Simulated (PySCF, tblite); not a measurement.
# C4H6Br radical: geometry, infrared bands and EPR parameters

Aim: predict the infrared bands and EPR parameters of C4H6Br radical (`BrC1C[CH]C1`).

Computed with tblite 0.8.0 and PySCF 2.14.0, with density-fitted response routines of our own, on a single molecule in the gas phase. Atoms count from 0, in the outputs and in this text.

## 1. Starting geometry

11 atoms, charge 0, multiplicity 2; geometry from: force field or distance geometry start.

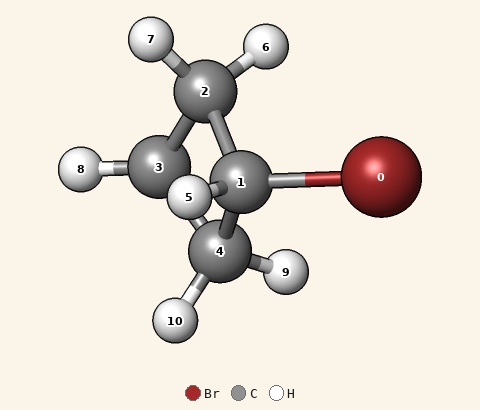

The starting geometry (bromine red, carbon grey, hydrogen white), atoms numbered.

## 2. Relaxing the molecule with GFN2-xTB

What the job is given:

```
{"job": {"kind": "relax", "xc": "GFN2-xTB", "basis": "xTB"}, "charge": 0, "multiplicity": 2}
Br    -1.959400     1.706800     0.260300
C     -0.582400     0.560800    -0.437900
C      0.810300     0.676300     0.243700
C      0.849500    -0.776100     0.279500
C     -0.594800    -0.900300     0.075500
H     -0.530200     0.628900    -1.525500
H      0.825000     1.136000     1.232900
H      1.581000     1.140200    -0.379500
H      1.634000    -1.434200    -0.084600
H     -1.148700    -1.096300     0.997800
H     -0.878900    -1.639600    -0.688200
```

Started as:

```bash
$ OMP_NUM_THREADS=1 python probes_run.py task.json out
```

One launch serves the whole session: the jobs run in the order shown.

Log:

```text
step      E/eV     max force
  0    -424.52294    1.535
  1    -424.59834    0.621
  2    -424.62846    0.532
  3    -424.66458    0.318
  4    -424.67035    0.196
  5    -424.67343    0.107
  6    -424.67491    0.103
  7    -424.67604    0.104
  8    -424.67656    0.070
  9    -424.67681    0.055
 10    -424.67705    0.060
 11    -424.67741    0.085
 12    -424.67784    0.105
 13    -424.67832    0.088
 14    -424.67878    0.047
 15    -424.67921    0.058
 16    -424.67956    0.056
 17    -424.67984    0.047
 18    -424.68010    0.041
 19    -424.68040    0.050
 20    -424.68075    0.057
 21    -424.68108    0.055
 22    -424.68136    0.053
 23    -424.68170    0.061
 24    -424.68223    0.074
 25    -424.68304    0.112
 26    -424.68399    0.111
 27    -424.68478    0.074
 28    -424.68527    0.058
 29    -424.68563    0.050
 30    -424.68602    0.096
 31    -424.68636    0.081
 32    -424.68667    0.074
 33    -424.68693    0.044
 34    -424.68709    0.049
 35    -424.68728    0.040
 36    -424.68739    0.029
 37    -424.68749    0.033
 38    -424.68761    0.035
 39    -424.68775    0.040
 40    -424.68785    0.026
 41    -424.68791    0.022
 42    -424.68796    0.023
 43    -424.68800    0.019
 44    -424.68803    0.010
 45    -424.68804    0.005
```

Relaxation path: (not every step is listed)

| step | energy from step 0 (eV) | largest force (eV/Å) |
| --- | --- | --- |
| 0 | 0.0000 | 1.5353 |
| 1 | -0.0754 | 0.6206 |
| 2 | -0.1055 | 0.5320 |
| 3 | -0.1416 | 0.3183 |
| 4 | -0.1474 | 0.1965 |
| 5 | -0.1505 | 0.1074 |
| 6 | -0.1520 | 0.1032 |
| 7 | -0.1531 | 0.1037 |
| 8 | -0.1536 | 0.0697 |
| 11 | -0.1545 | 0.0846 |
| 14 | -0.1558 | 0.0467 |
| 17 | -0.1569 | 0.0465 |
| 20 | -0.1578 | 0.0565 |
| 23 | -0.1588 | 0.0614 |
| 26 | -0.1610 | 0.1112 |
| 29 | -0.1627 | 0.0496 |
| 32 | -0.1637 | 0.0744 |
| 35 | -0.1643 | 0.0399 |
| 38 | -0.1647 | 0.0350 |
| 40 | -0.1649 | 0.0257 |
| 41 | -0.1650 | 0.0216 |
| 42 | -0.1650 | 0.0227 |
| 43 | -0.1651 | 0.0194 |
| 44 | -0.1651 | 0.0105 |
| 45 | -0.1651 | 0.0051 |

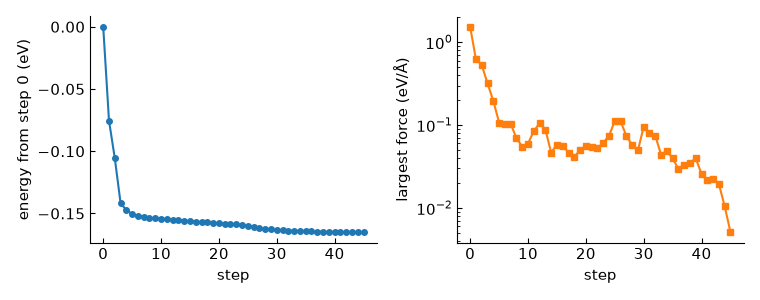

Energy and largest force along the relaxation.

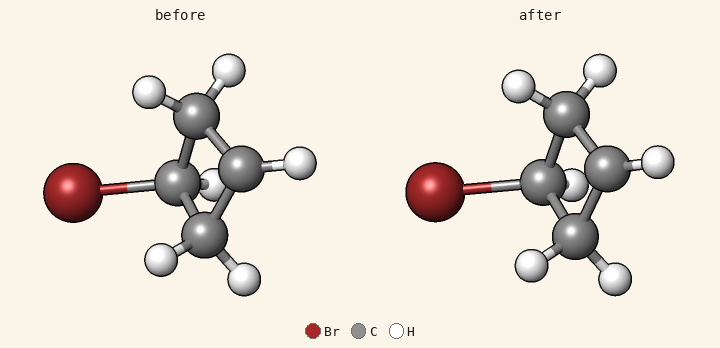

The geometry before (left) and after (right).

Close pairs (by a distance rule), those that changed most:

| bond | before (Å) | after (Å) | change (Å) |
| --- | --- | --- | --- |
| Br0–C1 | 1.923 | 1.957 | +0.034 |
| C2–C3 | 1.453 | 1.486 | +0.032 |
| C3–C4 | 1.464 | 1.486 | +0.022 |
| C1–C2 | 1.555 | 1.536 | -0.019 |
| C3–H8 | 1.087 | 1.070 | -0.017 |
| C1–C4 | 1.549 | 1.536 | -0.013 |
| C4–H10 | 1.100 | 1.094 | -0.006 |
| C2–H6 | 1.091 | 1.095 | +0.004 |

The next job starts from the end point, and lists it.

## 3. Harmonic vibrations with GFN2-xTB

What the job is given:

```
{"job": {"kind": "ir", "xc": "GFN2-xTB", "basis": "xTB"}, "charge": 0, "multiplicity": 2}
Br    -1.947402     1.676656     0.428996
C     -0.574442     0.551119    -0.393623
C      0.848147     0.688904     0.169121
C      0.855645    -0.789967     0.311528
C     -0.588258    -0.935496    -0.006905
H     -0.642910     0.727962    -1.465395
H      0.886078     1.235042     1.117850
H      1.593328     1.134103    -0.497238
H      1.659337    -1.493786     0.247913
H     -1.223774    -1.150006     0.859087
H     -0.860325    -1.641860    -0.797298
```

Log:

```text
mode    cm-1     km/mol
  1      88.5      0.51
  2     261.2      2.72
  3     279.0     10.74
  4     320.9     26.40
  5     497.5      5.52
  6     764.2      3.04
  7     797.0      0.58
  8     951.5      2.59
  9     965.3      0.12
 10     984.9      3.30
 11    1010.4      3.57
 12    1061.0      0.18
 13    1086.4      0.62
 14    1128.4      0.82
 15    1172.4      0.63
 16    1213.4      3.80
 17    1223.1     62.35
 18    1251.9      6.13
 19    1254.4     20.37
 20    1436.2     15.27
 21    1447.5      1.78
 22    2892.7     29.21
 23    2895.0      2.82
 24    2932.8      6.41
 25    2933.7     37.66
 26    2988.2     15.72
 27    3163.4     36.63
```

The strongest bands and the atoms that carry them (share of the mass-weighted mode):

| cm⁻¹ | km/mol | atoms |
| --- | --- | --- |
| 321 | 26.4 | H8 47 %, C3 26 % |
| 1223 | 62.4 | H5 74 %, C1 13 % |
| 1254 | 20.4 | C2 20 %, C4 20 %, H10 16 %, H7 16 % |
| 1436 | 15.3 | H7 24 %, H6 24 %, H10 23 %, H9 22 % |
| 2893 | 29.2 | H9 37 %, H6 23 %, H10 19 %, H7 12 % |
| 2934 | 37.7 | H7 46 %, H6 21 %, H10 19 % |
| 2988 | 15.7 | H5 92 % |
| 3163 | 36.6 | H8 92 % |

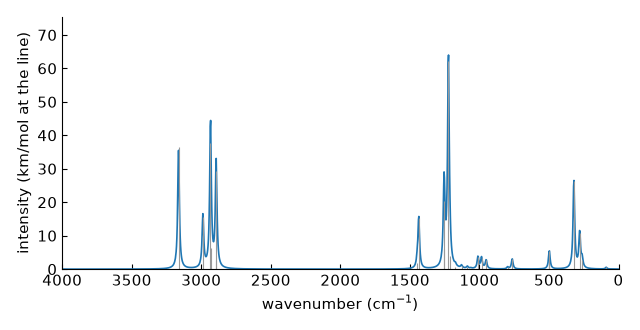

The infrared spectrum from these modes, unscaled. Lines are broadened to a width of 14 cm⁻¹ (Lorentzian).

## 4. g tensor and hyperfine couplings: B3LYP/def2-TZVP-core+pcH-1

Same as in step 3 but for these lines:

```diff
@@ -1,2 +1,2 @@
-{"job": {"kind": "ir", "xc": "GFN2-xTB", "basis": "xTB"}, "charge": 0, "multiplicity": 2}
+{"job": {"kind": "epr", "basis": "pcH-1"}, "charge": 0, "multiplicity": 2}
 Br    -1.947402     1.676656     0.428996
```

Level: UKS B3LYP, def2-TZVP-core on Br, pcH-1 on C H, non-relativistic, mean-field spin-orbit, GIAO.

Log:

```text
UKS, coarse grid
  cycle   1  E = -2730.10768360  |g| = 1.57e+00
  cycle   2  E = -2730.11582533  |g| = 5.48e-01
  cycle   3  E = -2730.13546587  |g| = 3.03e-01
  cycle   4  E = -2730.16067864  |g| = 5.62e-02
  cycle   5  E = -2730.16229458  |g| = 1.39e-02
  cycle   6  E = -2730.16238545  |g| = 5.35e-03
  cycle   7  E = -2730.16239786  |g| = 1.04e-03
  cycle   8  E = -2730.16239836  |g| = 6.66e-04
UKS, final grid
  cycle   1  E = -2730.16241750  |g| = 6.14e-04
  cycle   2  E = -2730.16241746  |g| = 7.57e-04
  cycle   3  E = -2730.16241763  |g| = 7.54e-05
  cycle   4  E = -2730.16241763  |g| = 4.47e-05
  cycle   5  E = -2730.16241763  |g| = 1.26e-05
E = -2730.16241763 Eh   <S^2> = 0.7543 (exact 0.7500)
g shifts (ppm)      1          2          3
  rmc          -138       -138       -138
  gc             19         20          5
  oz_so         456       1552       3895
  total         337       1433       3763
hyperfine (MHz)  atom isotope    a_iso     a_fc   dipolar eigenvalues
    0  79Br      -8.16      -9.14     -3.92     -3.66      7.58
    1   13C      35.56      35.57     -1.53     -1.02      2.56
    2   13C     -33.75     -33.74     -2.95      0.48      2.47
    3   13C     115.71     115.81    -79.96    -78.60    158.56
    4   13C     -33.77     -33.76     -2.95      0.48      2.47
    5    1H      -3.26      -3.26     -3.03     -2.80      5.82
    6    1H     139.63     139.63     -5.14     -4.15      9.28
    7    1H      86.84      86.84     -4.30     -3.26      7.56
    8    1H     -58.71     -58.73    -37.90     -0.47     38.36
    9    1H     139.72     139.72     -5.14     -4.15      9.28
   10    1H      86.82      86.83     -4.30     -3.26      7.56
```

It took 96 s on 1 thread of Arm Neoverse V2, shared host; peak memory 1 GiB.

Principal g values 2.00266, 2.00375, 2.00608; g(iso) = 2.00416, against 2.00232 for a free electron.

Mean a(iso) over the nuclei that a row names, and the largest dipolar term of the row (other rows stand at the frozen geometry):

| nuclei | isotope | a(iso) (MHz) | a(iso) (G, at g = 2.0023) | largest dipolar term (MHz) |
| --- | --- | --- | --- | --- |
| H6, H9 | 1H | 139.7 | 49.8 | 9.3 |
| C3 | 13C | 115.7 | 41.3 | 158.6 |
| H7, H10 | 1H | 86.8 | 31.0 | 7.6 |
| H8 | 1H | -58.7 | -20.9 | 38.4 |
| C1 | 13C | 35.6 | 12.7 | 2.6 |
| C2, C4 | 13C | -33.8 | -12.0 | -2.9 |
| Br0 | 79Br | -8.2 | -2.9 | 7.6 |
| H5 | 1H | -3.3 | -1.2 | 5.8 |

Mulliken spin populations:

| atom | value (e) |
| --- | --- |
| Br0 | 0.01 |
| C1 | 0.02 |
| C2 | -0.09 |
| C3 | 1.00 |
| C4 | -0.09 |
| H5 | 0.00 |
| H6 | 0.06 |
| H7 | 0.04 |
| H8 | -0.04 |
| H9 | 0.06 |
| H10 | 0.04 |

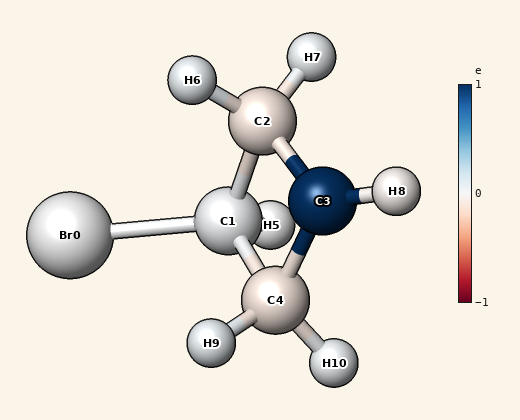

Mulliken spin populations, as colours on the atoms.

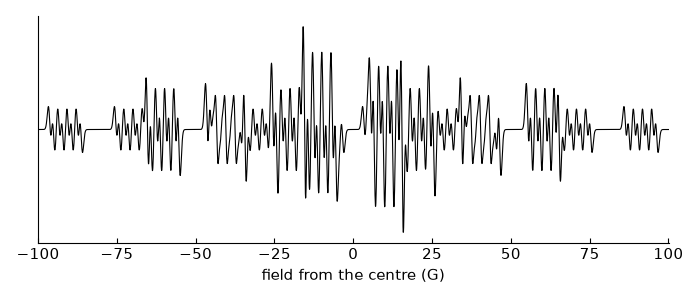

First-order isotropic spectrum (first derivative, main isotopes with spin only, couplings over 0.8 MHz, Gaussian width 0.5 G; couplings of the frozen geometry, rotation of groups not averaged beyond the rows shown).

Orbitals, density, ELF and potential are computed afterwards from the orbital file.

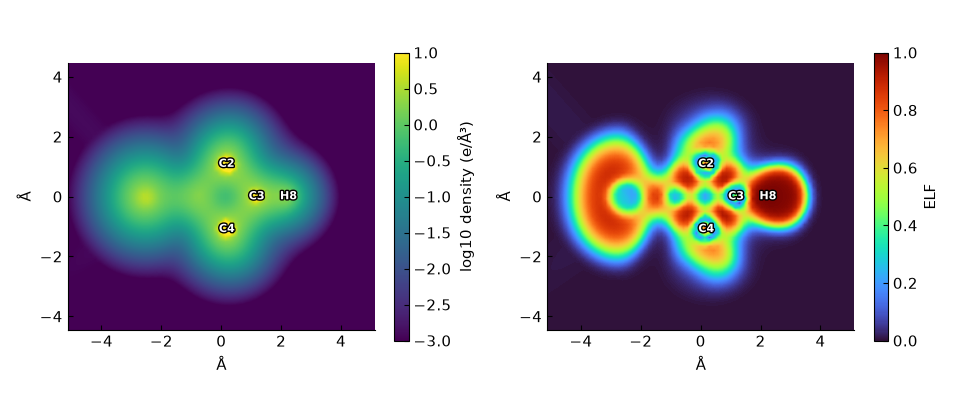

Density (left) and ELF (right) in a plane through or near 4 of the atoms.

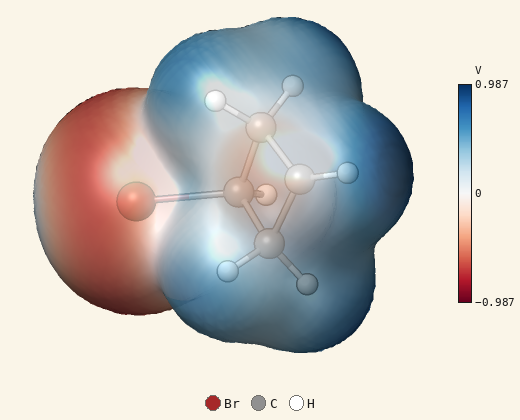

The potential that a unit positive charge feels on the 0.002 e/bohr³ surface, from -0.70 V near Br0 to 0.99 V near H5.

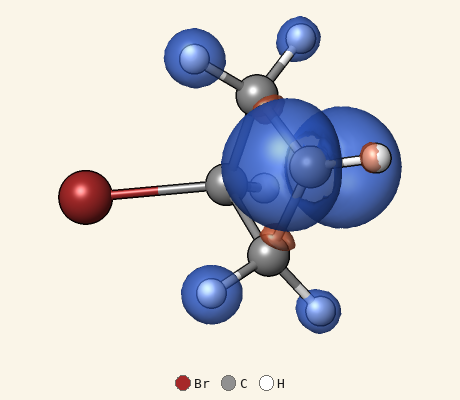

Spin density at ±0.04 e/Å³ (alpha excess blue, beta excess red).

## 5. Summary of results

```
                                                                  quantity                    value
                                 strongest single infrared mode (GFN2-xTB)     1223 cm⁻¹, 62 km/mol
                                              zero-point energy (GFN2-xTB)            52.9 kcal/mol
                                                            g(iso) (B3LYP)                  2.00416
                                                                      ⟨S²⟩       0.754 (exact 0.75)
                                        largest a(iso) (averaged by class)  1H on H6, H9, 139.7 MHz
potential on the surface of density 0.002 e/bohr³, 1st and 99th percentile       -0.70 V and 0.99 V
```

The optimisation took 45 steps and gained 0.165 eV; among the close pairs (by a distance rule), Br0–C1 changed most, from 1.923 to 1.957 Å. No mode is imaginary among the 27: a minimum at this level. The strongest single mode, at 1223 cm⁻¹, moves mainly H5. Unscaled tight-binding wavenumbers are off by several per cent, some by more. Its intensities can rank the bands wrongly. Most of the unpaired spin sits on C3 (1.00 e). The isotropic g lies 1.8 ppt above the free-electron value. The hyperfine terms hold no scalar relativity, which the heavier nuclei need. The conformer search found further structures of the same energy, which may be mirror or relabelled copies of this one.
